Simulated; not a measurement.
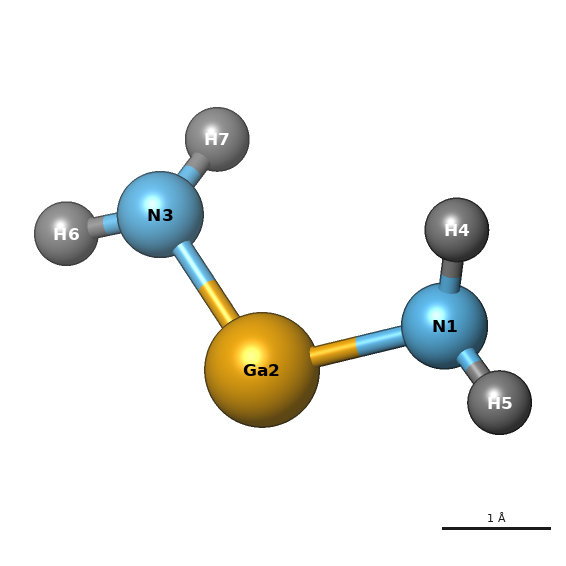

Atoms carry their numbers in the input. Charge 0, doublet. The computed structure is the end point of a PBE0-D4/def2-TZVP optimisation. No frequency run is at hand to confirm it as a minimum.

Give the bond lengths.

| bond | length (Å) |
| --- | --- |
| N1–Ga2 | 1.851 |
| N1–H4 | 1.012 |
| N1–H5 | 1.009 |
| Ga2–N3 | 1.851 |
| N3–H6 | 1.009 |
| N3–H7 | 1.012 |

The PBE0-D4/def2-TZVP relaxation behind this (7 atoms in its input) needed 11 s of wall time on 4 threads (processor not recorded). The program was a development build.
